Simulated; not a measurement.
# The potential across B/Na(110)

A slab of B/Na(110) between vacuum on both sides (PBE, 5 × 5 k-points in the plane). The curve is the electrostatic potential energy of an electron, averaged over planes parallel to the surface; zero is the Fermi level.

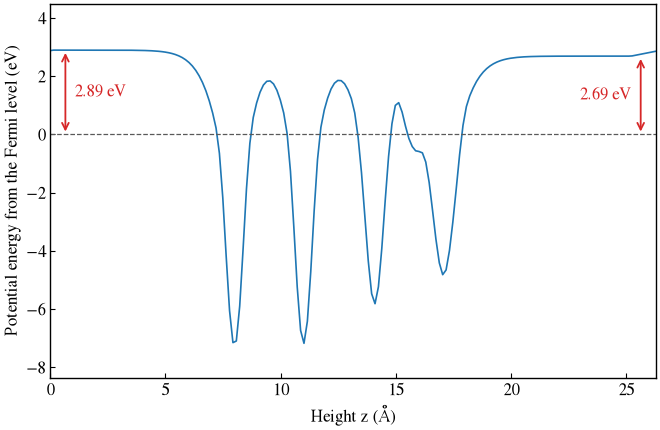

Away from the slab the potential is flat, and its height above the Fermi level is the work function: 2.69 eV on the upper face and 2.89 eV on the lower one. The difference of 0.20 eV is the step that the slab's dipole makes between its two sides. There is one B atom to 25.3 Å² of surface. B sits on the upper face alone. The lower face is bare. Near the atoms the curve depends on how their cores are smoothed; only its flat parts count here. With so few layers the work function can still change by about a tenth of an eV as the slab grows.

Unless a measurement is named, the values are calculated.

The run (SCF, PBE, Na8B, 18 atoms, k-mesh 5×5×1, cutoff 420 eV) took 56 s on 4 threads of Arm Neoverse V1, shared host.
